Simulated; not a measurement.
# Mg(0001) / 5.0 Å vacuum / Mg(0001): how fine must the k-mesh be?, part 2 of 2

How does the current of Mg(0001) / 5.0 Å vacuum / Mg(0001) move with the k-mesh?

unnamed code; plane-wave DFT, PBE, PAW files; density and current solved under bias between two reservoirs (Landauer), atoms on ideal sites.

So far. Step 4 (Transmission mesh of span 50 Å): The biased cycles converged, and the potential of a lead differs from one period to the next by at most 36 meV, within some hundredths of an eV as wanted.

## (5) Transmission mesh of span 90 Å

This rung takes 11×11 points for the density and 34×34 for the transmission; the ladder names a rung by the width, 90 Å, that the transmission's count times the spacing of lattice rows has to reach.

input.yaml

```yaml
crystal:
  lattice:
    - [3.20927, 0.0, 0.0]
    - [-1.604635, 2.7793093476, 0.0]
    - [0.0, 0.0, 65.89297]
  atoms:
    - { symbol: Mg, position: [0.3333333333, 0.6666666667, 0.1062328804] }
    - { symbol: Mg, position: [0.6666666667, 0.3333333333, 0.1457691921] }
    - { symbol: Mg, position: [0.3333333333, 0.6666666667, 0.1853055038] }
    - { symbol: Mg, position: [0.6666666667, 0.3333333333, 0.2248418154] }
    - { symbol: Mg, position: [0.3333333333, 0.6666666667, 0.2643781271] }
    - { symbol: Mg, position: [0.6666666667, 0.3333333333, 0.3039144388] }
    - { symbol: Mg, position: [0.3333333333, 0.6666666667, 0.3434507505] }
    - { symbol: Mg, position: [0.6666666667, 0.3333333333, 0.3829870622] }
    - { symbol: Mg, position: [0.3333333333, 0.6666666667, 0.4225233739] }
    - { symbol: Mg, position: [0.6666666667, 0.3333333333, 0.4620596856] }
    - { symbol: Mg, position: [0.6666666667, 0.3333333333, 0.5379403144] }
    - { symbol: Mg, position: [0.3333333333, 0.6666666667, 0.5774766261] }
    - { symbol: Mg, position: [0.6666666667, 0.3333333333, 0.6170129378] }
    - { symbol: Mg, position: [0.3333333333, 0.6666666667, 0.6565492495] }
    - { symbol: Mg, position: [0.6666666667, 0.3333333333, 0.6960855612] }
    - { symbol: Mg, position: [0.3333333333, 0.6666666667, 0.7356218729] }
    - { symbol: Mg, position: [0.6666666667, 0.3333333333, 0.7751581846] }
    - { symbol: Mg, position: [0.3333333333, 0.6666666667, 0.8146944962] }
    - { symbol: Mg, position: [0.6666666667, 0.3333333333, 0.8542308079] }
    - { symbol: Mg, position: [0.3333333333, 0.6666666667, 0.8937671196] }
kpoints:
  mp_grid: { grid: [11, 11, 1] }
hamiltonian:
  xc: pbe
scf:
  occupations: { method: fermi_dirac, width: 0.1 }
  max_iter: 80
output:
  current_voltage:
    leads: [[4, 6], [14, 16]]
    bias: [0.5]
    kmesh: [34, 34]
    de: 0.036
    electrode_ends: [9, 10]
  write_potential: true
  write_density: true
  volumetric_format: npy
```

The run is started by

```console
$ dft run input.yaml --threads 8 --pin off --max-ram 14336MiB --backend cpu --events-out ev --progress --plain --runs-dir out
```

Numbers of over 12 decimals in the logs are rounded to 6 here.

Output:

```text
[...]
Crystal: 20 atoms, lattice volume = 587.736 Å³
Basis set: ecut = 420 eV, 11681 PW (Γ)
Bands: 120, of which v1, the nominal top of the filled ones, is band 100 counted from 1 (99 counted from 0)
Symmetry: 12 space group operations
[...]
k-points: 16 of 121 (time reversal used)
[...]
SCF iter   1: F=—  HF=-38475.077974 eV  |F-HF|=—  |Δ(HF+E_count)|=         —  Δρ=1.04e-3  dr2=4.56e-1  ethr=1.77e-3  ⟨swp⟩=10.6  Hψ=8505  notcnv=0  defer=26
[...]
SCF iter   6: F=-38475.072850 eV  HF=-38475.072850 eV  |F-HF|=2.95e-8  |Δ(HF+E_count)|=   7.48e-8  Δρ=1.20e-6  dr2=5.30e-8  ethr=5.00e-11  ⟨swp⟩=13.2  Hψ=7542  notcnv=0
SCF 1 converged in 6 iterations: F = -38475.072850 eV  dr2 = 5.30e-8
[...]
bias +0 V, iteration  1: dr2 2.41e-2 eV, mean Fermi level 3.6344 eV
bias +0 V, iteration  2: dr2 1.09e-4 eV, mean Fermi level 3.6382 eV
bias +0 V, iteration  3: dr2 9.99e-6 eV, mean Fermi level 3.6386 eV
bias +0 V, iteration  4: dr2 2.62e-7 eV, mean Fermi level 3.6388 eV
bias +0 V, iteration  5: dr2 1.09e-8 eV, mean Fermi level 3.6389 eV
bias +0.5 V, iteration  1: dr2 5.68e1 eV, mean Fermi level 3.6627 eV
bias +0.5 V, iteration  2: dr2 1.19e0 eV, mean Fermi level 3.6393 eV
bias +0.5 V, iteration  3: dr2 4.92e-3 eV, mean Fermi level 3.6388 eV
bias +0.5 V, iteration  4: dr2 8.74e-5 eV, mean Fermi level 3.6387 eV
bias +0.5 V, iteration  5: dr2 5.16e-6 eV, mean Fermi level 3.6387 eV
bias +0.5 V, iteration  6: dr2 8.33e-7 eV, mean Fermi level 3.6388 eV
bias +0.5 V, iteration  7: dr2 4.51e-8 eV, mean Fermi level 3.6388 eV
transmission: 437 of 4218 steps passed
transmission: 844 of 4218 steps passed
[...]
transmission: 4218 of 4218 steps passed
[...]
SCF converged after 6 iterations
Free energy (F): -38475.072850 eV
[...]
Internal energy: -38474.807281 eV  (E = F + TS)
E sigma→0 (E₀):  -38474.940065 eV
Entropy (-TS):   -0.265568 eV (-13.278 meV/atom)
Fermi energy:    3.630703 eV
[...]
--- Band table (eV; the first three rows and the last of 16) ---
  k-point 0: bands = [... 96 lower, 0.6606, 0.7469, 1.5337, 1.6893, 2.2298, 2.4171, 3.3576, 3.5636, ... 16 higher]
  k-point 1: bands = [... 96 lower, 0.8167, 0.9027, 1.6892, 1.8452, 2.3792, 2.5665, 3.5094, 3.7140, ... 16 higher]
  k-point 2: bands = [... 96 lower, 1.2826, 1.3678, 2.1527, 2.3095, 2.8272, 3.0140, 3.9598, 4.1605, ... 16 higher]
  k-point 15: bands = [... 96 lower, 3.6063, 3.6214, 3.6224, 3.6408, 4.2112, 4.2114, 4.2836, 4.2921, ... 16 higher]
--- Current–voltage curve ---
[...]
electrodes : end at 30.45 and 35.45 Å
  density    : 161 bands, filled at a thermal energy of 1.000e-1 eV; current at 300 K
[...]
At 0 V the conductance is 8.5121e-6 S, 9.5432e13 S/m².
```

It took 4.1 min on 8 threads of Arm Neoverse V1, shared host; peak memory 3.7 GiB; 26 min of CPU time.

Numbers from this step:

```yaml
free_energy: -38475.0728 eV
energy_at_zero_smearing: -38474.9401 eV
fermi_energy: 3.631 eV
conductance_at_0_v: 9.54e13 S/m²
conductance_at_0_v_per_cell: 0.1099 G₀
current_at_0p5_v: 3.34e-6 A
voltage_drop_at_0p5_v: 0.4467 V
i_v_at_the_lowest_positive_bias_per_cell: 0.08614 G₀
```

Cell area 8.920 Å². The current through one cell, I by bias:

```tsv
bias (V)	current through one cell, I (μA)
0.000	0
0.500	3.34
```

Curves for up to five of the biases; the window between the two Fermi levels is ±V/2. Transmission per spin, zone mean against energy, zero at the mean Fermi level; read off at these points:

```tsv
energy (eV)	0 V	0.5 V
-0.540	-	0.0601
-0.432	-	0.0622
-0.288	0.0914	0.0697
-0.180	0.0964	0.0737
-0.072	0.106	0.0823
0.000	0.110	0.0853
0.072	0.113	0.0918
0.180	0.125	0.100
0.216	0.134	0.0982
0.288	0.134	0.104
0.432	-	0.126
0.540	-	0.140
```

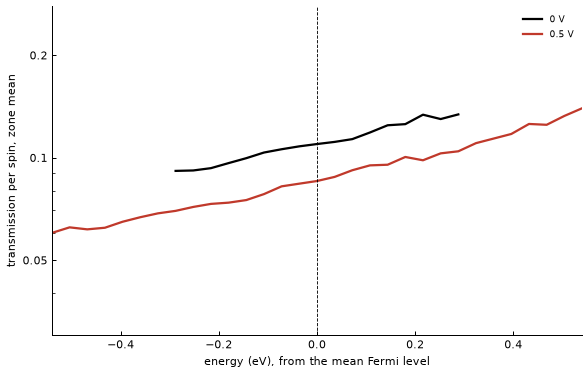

Transmission per spin, zone mean, plotted against energy.

The open channels of the leads at 0 V, zone mean by energy, zero at the Fermi level:

```tsv
energy (eV)	channels left	channels right
-0.288	0.831	0.831
-0.252	0.847	0.847
-0.216	0.842	0.842
-0.180	0.878	0.878
-0.144	0.868	0.868
-0.108	0.914	0.914
-0.072	0.904	0.904
-0.036	0.888	0.888
0.000	0.899	0.899
0.036	0.914	0.914
0.072	0.899	0.899
0.108	0.909	0.909
0.144	0.935	0.935
0.180	0.946	0.946
0.216	0.956	0.956
0.252	0.987	0.987
0.288	1.03	1.03
```

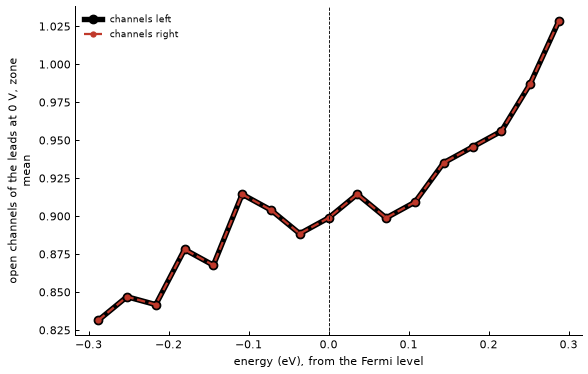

Open channels of the leads at 0 V, zone mean, plotted against energy.

Hartree potential energy less that at 0 V, planar mean, 0.5 V against z:

```tsv
z (Å)	Hartree potential energy less that at 0 V, planar mean, 0.5 V (eV)
5	0.236
10	0.246
15	0.234
20	0.226
25	0.223
30	0.219
35	-0.227
40	-0.219
45	-0.220
50	-0.233
55	-0.242
60	-0.252
65	-0.0418
```

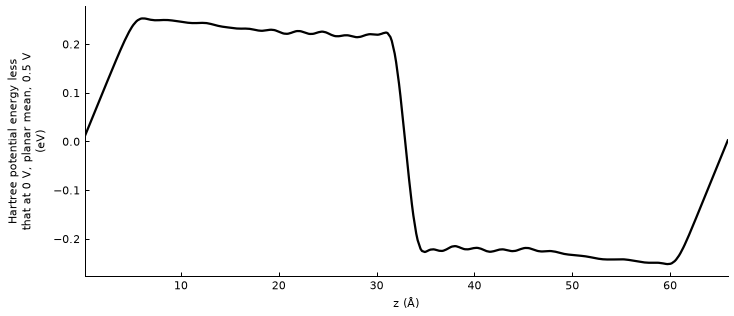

Hartree potential energy less that at 0 V, planar mean, 0.5 V, plotted against z.

The conductance at 0 V is 9.5e13 S/m², 2.5 % under the 9.8e13 S/m² of the last finished run.

## (6) The ladder

This step: plane-wave DFT, PBE, PAW files; density and current solved under bias between two reservoirs (Landauer), atoms on ideal sites; current against the mesh across the current.

Current at 0.5 V against span of the transmission's mesh:

```tsv
span of the transmission's mesh (Å)	current at 0.5 V (μA)
12.0	2.77
25.0	3.63
50.0	3.44
90.0	3.34
```

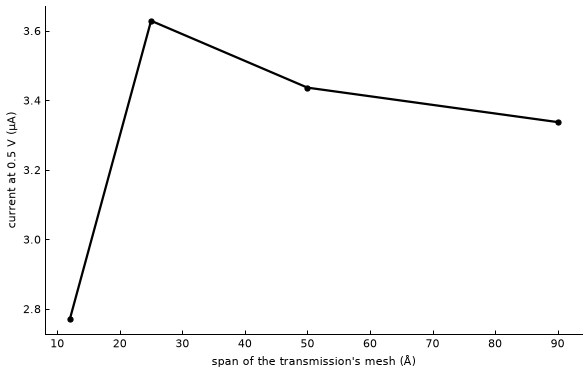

Current at 0.5 V, plotted against span of the transmission's mesh.

Table of conductance at 0 V by span of the transmission's mesh:

```tsv
span of the transmission's mesh (Å)	conductance at 0 V (S/m²)
12.0	7.6e13
25.0	9.4e13
50.0	9.8e13
90.0	9.5e13
```

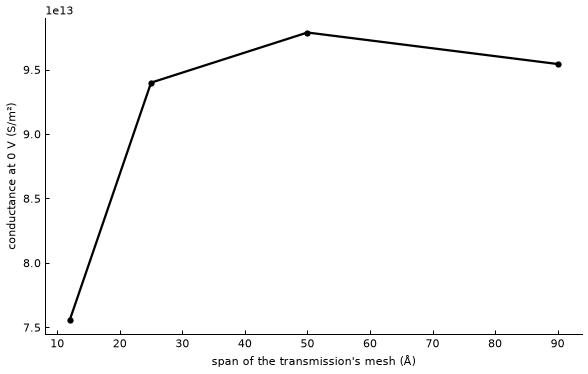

Conductance at 0 V against span of the transmission's mesh.

## (7) What came out

```json
{"current at 0.5 V, least span asked of the mesh across the current 50 Å": "3.436 µA", "current at 0.5 V, least span asked of the mesh across the current 90 Å": "3.337 µA"}
```

What this shows: Over the ladder the current at 0.5 V spans 31 %. Against the dearest finished run (4.1 min), the cheapest (41 s) is 17 % off in the current and the next-dearest (97 s) 3.0 %. The dearest run is a reference, not a converged limit. Both meshes change along the ladder, but the two middle rungs share the density's mesh: between them the current moves by 5.3 %, the effect of the transmission's mesh alone. On every other k-point the current of the dearest run differs by up to 0.33 % (at 0.5 V), a sign, though no proof, that the mesh serves. The drop across the junction at 0.5 V runs from 0.444 to 0.456 V, and the leads' misfit from 36 to 79 meV.

[Logs are printed without paths, hosts, clocks, repeated set-up lines and the standing remarks that a program may print on its own settings, such as how far it seeks lower states.]

[Hosts, paths, dates, database ids (printed as entryN), source tags and the programs' standing remarks are cut or masked in the printed files.]
